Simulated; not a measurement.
SiH₅BrO: molecular dynamics (part 1 of 3)

SiH₅BrO, computed with RKS PBE/def2-SVP.

It belongs to a series of runs on one base structure; here: dynamics from the highest image of the converged band.

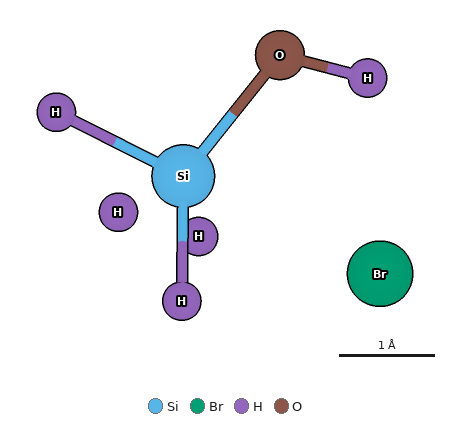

Figure 1. The structure as given in the input (ball-and-stick view, seen at a tilt). Bond lengths as drawn: H–O 0.98 Å, H–Si 1.49 to 1.50 Å and O–Si 1.66 Å.

### Results in brief

| quantity | value |
| --- | --- |
| outcome | finished |
| mean temperature over the second half | 1336 K |
| trajectory | 200 steps, 100 fs |
| ensemble | nve |
| temperature in the input | 300.0 K |
| time step | 0.5 fs |
| potential energy (last step) | −80023.1724 eV |
| mean-field energy (last step) | −80023.1724 eV |
| largest force (length of the vector) (last step) | 1.891 eV/Å |
| hardware | 2 threads of AMD EPYC (Zen 5), 16 GiB of memory available, shared host |
| wall time | 83 s (CPU time 2.7 min) |
| peak memory | 0.14 GiB |

### Remarks

So short a trajectory is not equilibrated.

### The input
```yaml
crystal:
  periodic: [false, false, false]
  atoms:
    - { symbol: Si, position_ang: [-0.548095, -0.239317, -0.014407] }
    - { symbol: Br, position_ang: [2.16955, -0.105482, -0.270774] }
    - { symbol: H, position_ang: [-0.455718, -1.473361, -0.846718] }
    - { symbol: H, position_ang: [-1.940299, 0.322052, -0.096423] }
    - { symbol: O, position_ang: [-0.269834, -0.12232, 1.616568] }
    - { symbol: H, position_ang: [0.605123, 0.837432, -1.011984] }
    - { symbol: H, position_ang: [-0.239212, 1.072126, -1.185288] }
    - { symbol: H, position_ang: [0.678586, -0.291029, 1.808926] }
basis:
  gaussian: { orbitals: def2-SVP }
hamiltonian:
  xc: pbe
md:
  timestep: 0.5
  n_steps: 200
  ensemble: nve
  temperature: 300.0
  initial_velocities: maxwell_boltzmann
  seed: 6512
```

Launched with:
```bash
dft run input.yaml --threads 2 --pin off --max-ram 3072MiB --backend cpu --events-out ev --progress --plain --runs-dir out
```

### Log
```
Engine: dft, x86_64-unknown-linux-gnu
Functional definition: PBE
  parameter kappa = 0.804
  parameter beta = 0.06672455060314922
  exchange = pbe_x(kappa = kappa, mu = beta*pi^2/3)
  correlation = pbe_c(beta = beta)
974 factors; their error is unknown
mean field evaluation 1: about -80017.5795 eV, gradient 5.2e1 eV
mean field evaluation 2: about -79974.4723 eV, gradient 1.5e2 eV
mean field evaluation 4: about -80022.3722 eV, gradient 6.8e0 eV
mean field evaluation 8: about -80022.4897 eV, gradient 1.3e-1 eV
mean field evaluation 16: about -80022.4004 eV, gradient 1.2e-4 eV
mean field -80022.40040726 eV, -2940.7689738358 hartree, gradient 4.5e-5 eV, S^2 0.000000; 0 other end points of the search recorded, 0 dependent functions left out
the calculation of the forces begins
reference -80022.40043819 eV, -2940.7689749721 hartree; 31, 31 occupied and 58, 58 virtual orbitals, 974 factors
md step     0: t =     0.00 fs  T =   300.0 K  F+E_penalty+E_count = -80022.40040726 eV  E_kin = 0.232668 eV  conserved = -80022.16773927 eV  (26 SCF iters)
these checks for a lower state are left out or cut short: starts, cluster_reference, orbital_swaps, neighbouring_geometries, increment
974 factors; their error is unknown
mean field -80022.39675483 eV, -2940.7688396113 hartree, gradient 2.6e-5 eV, S^2 0.000000; 0 other end points of the search recorded, 0 dependent functions left out
the calculation of the forces begins
reference -80022.39678571 eV, -2940.7688407461 hartree; 31, 31 occupied and 58, 58 virtual orbitals, 974 factors
md step     1: t =     0.50 fs  T =   295.4 K  F+E_penalty+E_count = -80022.39675483 eV  E_kin = 0.229087 eV  conserved = -80022.16766798 eV  (29 SCF iters)
[... from here on the SCF iterations and repeated set-up lines of each step are left out, up to the last step ...]
md step     2: t =     1.00 fs  T =   282.9 K  F+E_penalty+E_count = -80022.38687943 eV  E_kin = 0.219380 eV  conserved = -80022.16749902 eV  (29 SCF iters)
md step     3: t =     1.50 fs  T =   265.8 K  F+E_penalty+E_count = -80022.37340540 eV  E_kin = 0.206116 eV  conserved = -80022.16728982 eV  (29 SCF iters)
md step     4: t =     2.00 fs  T =   248.2 K  F+E_penalty+E_count = -80022.35960313 eV  E_kin = 0.192499 eV  conserved = -80022.16710463 eV  (29 SCF iters)
md step     5: t =     2.50 fs  T =   233.9 K  F+E_penalty+E_count = -80022.34837115 eV  E_kin = 0.181373 eV  conserved = -80022.16699857 eV  (29 SCF iters)
md step     6: t =     3.00 fs  T =   224.8 K  F+E_penalty+E_count = -80022.34137008 eV  E_kin = 0.174368 eV  conserved = -80022.16700172 eV  (29 SCF iters)
md step     7: t =     3.50 fs  T =   221.1 K  F+E_penalty+E_count = -80022.33855560 eV  E_kin = 0.171448 eV  conserved = -80022.16710805 eV  (29 SCF iters)
md step     8: t =     4.00 fs  T =   220.5 K  F+E_penalty+E_count = -80022.33828409 eV  E_kin = 0.171010 eV  conserved = -80022.16727370 eV  (29 SCF iters)
md step     9: t =     4.50 fs  T =   219.9 K  F+E_penalty+E_count = -80022.33800357 eV  E_kin = 0.170574 eV  conserved = -80022.16742958 eV  (29 SCF iters)
md step    10: t =     5.00 fs  T =   216.4 K  F+E_penalty+E_count = -80022.33532243 eV  E_kin = 0.167815 eV  conserved = -80022.16750766 eV  (29 SCF iters)
md step    11: t =     5.50 fs  T =   208.3 K  F+E_penalty+E_count = -80022.32905310 eV  E_kin = 0.161582 eV  conserved = -80022.16747126 eV  (29 SCF iters)
md step    12: t =     6.00 fs  T =   196.5 K  F+E_penalty+E_count = -80022.31975693 eV  E_kin = 0.152418 eV  conserved = -80022.16733871 eV  (29 SCF iters)
md step    13: t =     6.50 fs  T =   183.4 K  F+E_penalty+E_count = -80022.30944519 eV  E_kin = 0.142264 eV  conserved = -80022.16718081 eV  (29 SCF iters)
md step    14: t =     7.00 fs  T =   172.0 K  F+E_penalty+E_count = -80022.30049784 eV  E_kin = 0.133416 eV  conserved = -80022.16708233 eV  (29 SCF iters)
md step    15: t =     7.50 fs  T =   164.1 K  F+E_penalty+E_count = -80022.29438912 eV  E_kin = 0.127301 eV  conserved = -80022.16708765 eV  (29 SCF iters)
md step    16: t =     8.00 fs  T =   159.7 K  F+E_penalty+E_count = -80022.29102858 eV  E_kin = 0.123858 eV  conserved = -80022.16717038 eV  (29 SCF iters)
md step    17: t =     8.50 fs  T =   157.1 K  F+E_penalty+E_count = -80022.28913416 eV  E_kin = 0.121873 eV  conserved = -80022.16726066 eV  (29 SCF iters)
md step    18: t =     9.00 fs  T =   154.7 K  F+E_penalty+E_count = -80022.28728514 eV  E_kin = 0.119991 eV  conserved = -80022.16729434 eV  (27 SCF iters)
md step    19: t =     9.50 fs  T =   151.7 K  F+E_penalty+E_count = -80022.28490623 eV  E_kin = 0.117656 eV  conserved = -80022.16725007 eV  (29 SCF iters)
md step    20: t =    10.00 fs  T =   148.9 K  F+E_penalty+E_count = -80022.28262453 eV  E_kin = 0.115475 eV  conserved = -80022.16714993 eV  (29 SCF iters)
md step    21: t =    10.50 fs  T =   148.2 K  F+E_penalty+E_count = -80022.28195464 eV  E_kin = 0.114916 eV  conserved = -80022.16703846 eV  (29 SCF iters)
md step    22: t =    11.00 fs  T =   151.7 K  F+E_penalty+E_count = -80022.28461293 eV  E_kin = 0.117652 eV  conserved = -80022.16696084 eV  (29 SCF iters)
md step    23: t =    11.50 fs  T =   161.0 K  F+E_penalty+E_count = -80022.29180923 eV  E_kin = 0.124862 eV  conserved = -80022.16694749 eV  (29 SCF iters)
md step    24: t =    12.00 fs  T =   176.3 K  F+E_penalty+E_count = -80022.30375154 eV  E_kin = 0.136744 eV  conserved = -80022.16700783 eV  (29 SCF iters)
md step    25: t =    12.50 fs  T =   196.4 K  F+E_penalty+E_count = -80022.31947291 eV  E_kin = 0.152340 eV  conserved = -80022.16713330 eV  (29 SCF iters)
md step    26: t =    13.00 fs  T =   218.8 K  F+E_penalty+E_count = -80022.33699569 eV  E_kin = 0.169703 eV  conserved = -80022.16729230 eV  (29 SCF iters)
md step    27: t =    13.50 fs  T =   240.3 K  F+E_penalty+E_count = -80022.35383988 eV  E_kin = 0.186403 eV  conserved = -80022.16743654 eV  (29 SCF iters)
md step    28: t =    14.00 fs  T =   258.2 K  F+E_penalty+E_count = -80022.36779008 eV  E_kin = 0.200278 eV  conserved = -80022.16751237 eV  (29 SCF iters)
md step    29: t =    14.50 fs  T =   271.1 K  F+E_penalty+E_count = -80022.37772518 eV  E_kin = 0.210242 eV  conserved = -80022.16748318 eV  (29 SCF iters)
md step    30: t =    15.00 fs  T =   279.5 K  F+E_penalty+E_count = -80022.38415766 eV  E_kin = 0.216802 eV  conserved = -80022.16735526 eV  (29 SCF iters)
md step    31: t =    15.50 fs  T =   286.1 K  F+E_penalty+E_count = -80022.38909708 eV  E_kin = 0.221907 eV  conserved = -80022.16718975 eV  (29 SCF iters)
md step    32: t =    16.00 fs  T =   294.0 K  F+E_penalty+E_count = -80022.39510604 eV  E_kin = 0.228032 eV  conserved = -80022.16707380 eV  (28 SCF iters)
md step    33: t =    16.50 fs  T =   305.5 K  F+E_penalty+E_count = -80022.40397481 eV  E_kin = 0.236907 eV  conserved = -80022.16706735 eV  (28 SCF iters)
md step    34: t =    17.00 fs  T =   320.6 K  F+E_penalty+E_count = -80022.41582830 eV  E_kin = 0.248669 eV  conserved = -80022.16715895 eV  (28 SCF iters)
md step    35: t =    17.50 fs  T =   337.8 K  F+E_penalty+E_count = -80022.42928237 eV  E_kin = 0.262003 eV  conserved = -80022.16727959 eV  (28 SCF iters)
md step    36: t =    18.00 fs  T =   354.8 K  F+E_penalty+E_count = -80022.44248386 eV  E_kin = 0.275131 eV  conserved = -80022.16735284 eV  (28 SCF iters)
md step    37: t =    18.50 fs  T =   370.0 K  F+E_penalty+E_count = -80022.45427827 eV  E_kin = 0.286936 eV  conserved = -80022.16734225 eV  (27 SCF iters)
md step    38: t =    19.00 fs  T =   383.6 K  F+E_penalty+E_count = -80022.46479605 eV  E_kin = 0.297534 eV  conserved = -80022.16726183 eV  (29 SCF iters)
md step    39: t =    19.50 fs  T =   397.3 K  F+E_penalty+E_count = -80022.47527148 eV  E_kin = 0.308114 eV  conserved = -80022.16715776 eV  (29 SCF iters)
md step    40: t =    20.00 fs  T =   413.0 K  F+E_penalty+E_count = -80022.48735369 eV  E_kin = 0.320272 eV  conserved = -80022.16708178 eV  (29 SCF iters)
md step    41: t =    20.50 fs  T =   432.2 K  F+E_penalty+E_count = -80022.50230143 eV  E_kin = 0.335227 eV  conserved = -80022.16707483 eV  (29 SCF iters)
md step    42: t =    21.00 fs  T =   455.4 K  F+E_penalty+E_count = -80022.52034383 eV  E_kin = 0.353185 eV  conserved = -80022.16715851 eV  (29 SCF iters)
md step    43: t =    21.50 fs  T =   481.0 K  F+E_penalty+E_count = -80022.54035291 eV  E_kin = 0.373021 eV  conserved = -80022.16733168 eV  (29 SCF iters)
md step    44: t =    22.00 fs  T =   505.9 K  F+E_penalty+E_count = -80022.55989043 eV  E_kin = 0.392323 eV  conserved = -80022.16756790 eV  (28 SCF iters)
md step    45: t =    22.50 fs  T =   525.9 K  F+E_penalty+E_count = -80022.57566416 eV  E_kin = 0.407850 eV  conserved = -80022.16781406 eV  (27 SCF iters)
md step    46: t =    23.00 fs  T =   536.9 K  F+E_penalty+E_count = -80022.58438758 eV  E_kin = 0.416390 eV  conserved = -80022.16799805 eV  (28 SCF iters)
md step    47: t =    23.50 fs  T =   536.2 K  F+E_penalty+E_count = -80022.58390733 eV  E_kin = 0.415858 eV  conserved = -80022.16804896 eV  (28 SCF iters)
md step    48: t =    24.00 fs  T =   523.9 K  F+E_penalty+E_count = -80022.57426189 eV  E_kin = 0.406337 eV  conserved = -80022.16792470 eV  (28 SCF iters)
md step    49: t =    24.50 fs  T =   503.6 K  F+E_penalty+E_count = -80022.55820044 eV  E_kin = 0.390553 eV  conserved = -80022.16764750 eV  (27 SCF iters)
md step    50: t =    25.00 fs  T =   481.5 K  F+E_penalty+E_count = -80022.54074351 eV  E_kin = 0.373444 eV  conserved = -80022.16729956 eV  (27 SCF iters)
md step    51: t =    25.50 fs  T =   465.3 K  F+E_penalty+E_count = -80022.52783714 eV  E_kin = 0.360846 eV  conserved = -80022.16699122 eV  (27 SCF iters)
md step    52: t =    26.00 fs  T =   461.3 K  F+E_penalty+E_count = -80022.52462034 eV  E_kin = 0.357804 eV  conserved = -80022.16681657 eV  (27 SCF iters)
md step    53: t =    26.50 fs  T =   473.4 K  F+E_penalty+E_count = -80022.53398574 eV  E_kin = 0.367163 eV  conserved = -80022.16682309 eV  (27 SCF iters)
md step    54: t =    27.00 fs  T =   501.4 K  F+E_penalty+E_count = -80022.55588896 eV  E_kin = 0.388888 eV  conserved = -80022.16700047 eV  (27 SCF iters)
md step    55: t =    27.50 fs  T =   541.9 K  F+E_penalty+E_count = -80022.58756946 eV  E_kin = 0.420286 eV  conserved = -80022.16728311 eV  (28 SCF iters)
md step    56: t =    28.00 fs  T =   589.3 K  F+E_penalty+E_count = -80022.62460247 eV  E_kin = 0.457031 eV  conserved = -80022.16757150 eV  (28 SCF iters)
md step    57: t =    28.50 fs  T =   637.8 K  F+E_penalty+E_count = -80022.66239933 eV  E_kin = 0.494619 eV  conserved = -80022.16778027 eV  (26 SCF iters)
md step    58: t =    29.00 fs  T =   682.9 K  F+E_penalty+E_count = -80022.69749433 eV  E_kin = 0.529620 eV  conserved = -80022.16787478 eV  (27 SCF iters)
md step    59: t =    29.50 fs  T =   722.3 K  F+E_penalty+E_count = -80022.72808309 eV  E_kin = 0.560206 eV  conserved = -80022.16787679 eV  (27 SCF iters)
md step    60: t =    30.00 fs  T =   755.4 K  F+E_penalty+E_count = -80022.75373069 eV  E_kin = 0.585891 eV  conserved = -80022.16783961 eV  (27 SCF iters)
md step    61: t =    30.50 fs  T =   782.4 K  F+E_penalty+E_count = -80022.77461872 eV  E_kin = 0.606808 eV  conserved = -80022.16781059 eV  (27 SCF iters)
md step    62: t =    31.00 fs  T =   803.4 K  F+E_penalty+E_count = -80022.79086897 eV  E_kin = 0.623063 eV  conserved = -80022.16780563 eV  (27 SCF iters)
md step    63: t =    31.50 fs  T =   818.2 K  F+E_penalty+E_count = -80022.80233578 eV  E_kin = 0.634533 eV  conserved = -80022.16780282 eV  (28 SCF iters)
md step    64: t =    32.00 fs  T =   826.8 K  F+E_penalty+E_count = -80022.80896008 eV  E_kin = 0.641204 eV  conserved = -80022.16775571 eV  (28 SCF iters)
md step    65: t =    32.50 fs  T =   830.1 K  F+E_penalty+E_count = -80022.81145340 eV  E_kin = 0.643826 eV  conserved = -80022.16762745 eV  (28 SCF iters)
md step    66: t =    33.00 fs  T =   830.9 K  F+E_penalty+E_count = -80022.81181510 eV  E_kin = 0.644390 eV  conserved = -80022.16742541 eV  (28 SCF iters)
md step    67: t =    33.50 fs  T =   832.9 K  F+E_penalty+E_count = -80022.81316937 eV  E_kin = 0.645957 eV  conserved = -80022.16721255 eV  (28 SCF iters)
md step    68: t =    34.00 fs  T =   840.3 K  F+E_penalty+E_count = -80022.81876732 eV  E_kin = 0.651689 eV  conserved = -80022.16707843 eV  (28 SCF iters)
md step    69: t =    34.50 fs  T =   855.6 K  F+E_penalty+E_count = -80022.83062987 eV  E_kin = 0.663551 eV  conserved = -80022.16707936 eV  (28 SCF iters)
md step    70: t =    35.00 fs  T =   878.7 K  F+E_penalty+E_count = -80022.84871853 eV  E_kin = 0.681522 eV  conserved = -80022.16719651 eV  (27 SCF iters)
md step    71: t =    35.50 fs  T =   907.5 K  F+E_penalty+E_count = -80022.87121118 eV  E_kin = 0.703854 eV  conserved = -80022.16735679 eV  (27 SCF iters)
md step    72: t =    36.00 fs  T =   938.8 K  F+E_penalty+E_count = -80022.89560296 eV  E_kin = 0.728113 eV  conserved = -80022.16748957 eV  (27 SCF iters)
md step    73: t =    36.50 fs  T =   969.9 K  F+E_penalty+E_count = -80022.91980130 eV  E_kin = 0.752232 eV  conserved = -80022.16756979 eV  (27 SCF iters)
md step    74: t =    37.00 fs  T =   999.2 K  F+E_penalty+E_count = -80022.94256479 eV  E_kin = 0.774946 eV  conserved = -80022.16761883 eV  (27 SCF iters)
md step    75: t =    37.50 fs  T =  1025.8 K  F+E_penalty+E_count = -80022.96324338 eV  E_kin = 0.795569 eV  conserved = -80022.16767454 eV  (27 SCF iters)
md step    76: t =    38.00 fs  T =  1048.9 K  F+E_penalty+E_count = -80022.98123690 eV  E_kin = 0.813479 eV  conserved = -80022.16775788 eV  (27 SCF iters)
md step    77: t =    38.50 fs  T =  1067.4 K  F+E_penalty+E_count = -80022.99567130 eV  E_kin = 0.827816 eV  conserved = -80022.16785511 eV  (27 SCF iters)
md step    78: t =    39.00 fs  T =  1080.1 K  F+E_penalty+E_count = -80023.00559117 eV  E_kin = 0.837676 eV  conserved = -80022.16791468 eV  (27 SCF iters)
md step    79: t =    39.50 fs  T =  1086.7 K  F+E_penalty+E_count = -80023.01067216 eV  E_kin = 0.842796 eV  conserved = -80022.16787596 eV  (27 SCF iters)
md step    80: t =    40.00 fs  T =  1088.7 K  F+E_penalty+E_count = -80023.01207841 eV  E_kin = 0.844373 eV  conserved = -80022.16770495 eV  (27 SCF iters)
md step    81: t =    40.50 fs  T =  1090.1 K  F+E_penalty+E_count = -80023.01287954 eV  E_kin = 0.845441 eV  conserved = -80022.16743834 eV  (27 SCF iters)
md step    82: t =    41.00 fs  T =  1096.3 K  F+E_penalty+E_count = -80023.01745586 eV  E_kin = 0.850271 eV  conserved = -80022.16718490 eV  (27 SCF iters)
md step    83: t =    41.50 fs  T =  1112.5 K  F+E_penalty+E_count = -80023.02986160 eV  E_kin = 0.862784 eV  conserved = -80022.16707797 eV  (27 SCF iters)
md step    84: t =    42.00 fs  T =  1140.7 K  F+E_penalty+E_count = -80023.05184842 eV  E_kin = 0.884648 eV  conserved = -80022.16720018 eV  (27 SCF iters)
md step    85: t =    42.50 fs  T =  1178.6 K  F+E_penalty+E_count = -80023.08162706 eV  E_kin = 0.914089 eV  conserved = -80022.16753773 eV  (27 SCF iters)
md step    86: t =    43.00 fs  T =  1219.8 K  F+E_penalty+E_count = -80023.11404852 eV  E_kin = 0.946062 eV  conserved = -80022.16798701 eV  (27 SCF iters)
md step    87: t =    43.50 fs  T =  1255.5 K  F+E_penalty+E_count = -80023.14213291 eV  E_kin = 0.973733 eV  conserved = -80022.16840033 eV  (27 SCF iters)
md step    88: t =    44.00 fs  T =  1277.4 K  F+E_penalty+E_count = -80023.15933955 eV  E_kin = 0.990707 eV  conserved = -80022.16863221 eV  (27 SCF iters)
md step    89: t =    44.50 fs  T =  1280.7 K  F+E_penalty+E_count = -80023.16182291 eV  E_kin = 0.993230 eV  conserved = -80022.16859249 eV  (27 SCF iters)
md step    90: t =    45.00 fs  T =  1265.6 K  F+E_penalty+E_count = -80023.14986591 eV  E_kin = 0.981581 eV  conserved = -80022.16828475 eV  (27 SCF iters)
md step    91: t =    45.50 fs  T =  1237.9 K  F+E_penalty+E_count = -80023.12789518 eV  E_kin = 0.960090 eV  conserved = -80022.16780527 eV  (28 SCF iters)
md step    92: t =    46.00 fs  T =  1206.6 K  F+E_penalty+E_count = -80023.10305981 eV  E_kin = 0.935757 eV  conserved = -80022.16730317 eV  (28 SCF iters)
md step    93: t =    46.50 fs  T =  1181.2 K  F+E_penalty+E_count = -80023.08298386 eV  E_kin = 0.916067 eV  conserved = -80022.16691667 eV  (28 SCF iters)
md step    94: t =    47.00 fs  T =  1169.3 K  F+E_penalty+E_count = -80023.07361044 eV  E_kin = 0.906881 eV  conserved = -80022.16672992 eV  (28 SCF iters)
md step    95: t =    47.50 fs  T =  1174.7 K  F+E_penalty+E_count = -80023.07784128 eV  E_kin = 0.911084 eV  conserved = -80022.16675718 eV  (28 SCF iters)
md step    96: t =    48.00 fs  T =  1196.9 K  F+E_penalty+E_count = -80023.09523144 eV  E_kin = 0.928273 eV  conserved = -80022.16695821 eV  (26 SCF iters)
md step    97: t =    48.50 fs  T =  1231.7 K  F+E_penalty+E_count = -80023.12255746 eV  E_kin = 0.955295 eV  conserved = -80022.16726238 eV  (27 SCF iters)
md step    98: t =    49.00 fs  T =  1273.0 K  F+E_penalty+E_count = -80023.15488988 eV  E_kin = 0.987295 eV  conserved = -80022.16759495 eV  (27 SCF iters)
md step    99: t =    49.50 fs  T =  1313.8 K  F+E_penalty+E_count = -80023.18680689 eV  E_kin = 1.018920 eV  conserved = -80022.16788662 eV  (27 SCF iters)
md step   100: t =    50.00 fs  T =  1348.0 K  F+E_penalty+E_count = -80023.21352670 eV  E_kin = 1.045440 eV  conserved = -80022.16808662 eV  (27 SCF iters)
md step   101: t =    50.50 fs  T =  1371.4 K  F+E_penalty+E_count = -80023.23175520 eV  E_kin = 1.063582 eV  conserved = -80022.16817365 eV  (27 SCF iters)
md step   102: t =    51.00 fs  T =  1382.0 K  F+E_penalty+E_count = -80023.24003319 eV  E_kin = 1.071862 eV  conserved = -80022.16817127 eV  (27 SCF iters)
md step   103: t =    51.50 fs  T =  1380.0 K  F+E_penalty+E_count = -80023.23840598 eV  E_kin = 1.070272 eV  conserved = -80022.16813430 eV  (27 SCF iters)
md step   104: t =    52.00 fs  T =  1366.1 K  F+E_penalty+E_count = -80023.22761405 eV  E_kin = 1.059510 eV  conserved = -80022.16810435 eV  (27 SCF iters)
```
